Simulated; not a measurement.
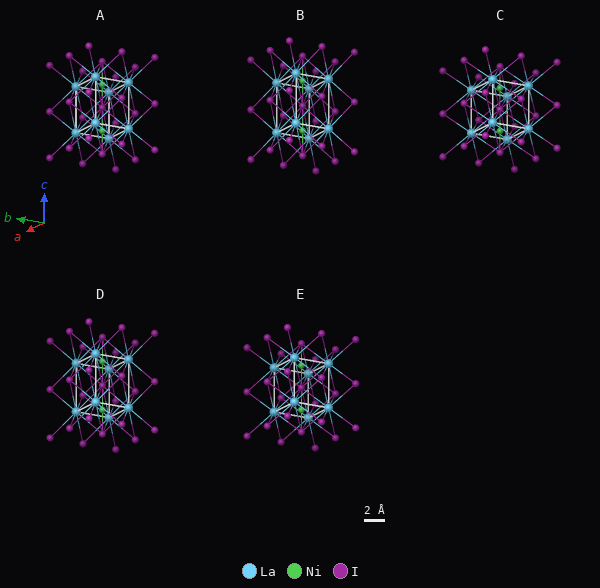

5 geometries from one relaxation of crystalline LaNiI (a generated structure, set up in P4/mmm) (coarse preliminary run), in shuffled order. A ball-and-stick model of the cell of the calculation, seen from a free direction.

Method: DFT PBE, scalar-relativistic, plane waves, PAW. Set-up: plane-wave cutoff 420 eV; k-point mesh 4 × 4 × 4; occupations gaussian; smearing width 0.1 eV; collinear spin; cell and atoms relaxed; force threshold 0.04 eV/Å; at most 70 steps.

Q: Put them in the order of the run, from the start to the converged end.

A: C, E, A, D, B. They are steps 0, 1, 2, 3, 8, at +222 meV per atom, +102 meV per atom, +37.9 meV per atom, +8.9 meV per atom relative to the last. After 6 accepted moves (8 points after the start) the energy has fallen by 222 meV per atom. All forces vanish by symmetry, so only the cell relaxes. The pressure goes from −1.46 to −0.06 GPa. At 2 points the geometry stayed and the basis and grid were re-selected for the new cell (energy shift of 2.6 meV per atom at most each time). The atoms keep their places relative to the cell (all moves are under 0.005 Å). The drawn cell changes as follows: a = b 4.385 → 3.975 Å (−9.4 %), c 4.727 → 5.482 Å (+16.0 %); the volume changes by −4.7 %. Near-neighbour distances that change, for instance: I–Ni 2.363 → 2.741 Å, La–Ni 3.101 → 2.811 Å, I–La 3.899 → 3.926 Å. The space group stays P4/mmm (No. 123). The program noted that the starting moments weren't kept. The run may lie on a higher electronic state than the lowest, so the end point isn't shown to be the ground-state structure.

Run time: the PBE cell relaxation behind this (3 atoms in its input) took 85 s (wall time) on one thread of Arm Neoverse V2, with a peak memory of 0.45 GiB. Launch command: `dft run input.yaml --threads 1 --pin off --max-ram 2560MiB --backend cpu --events-out ev --progress --plain --runs-dir out`. The host was shared, so the time is rough. The program was a development build.
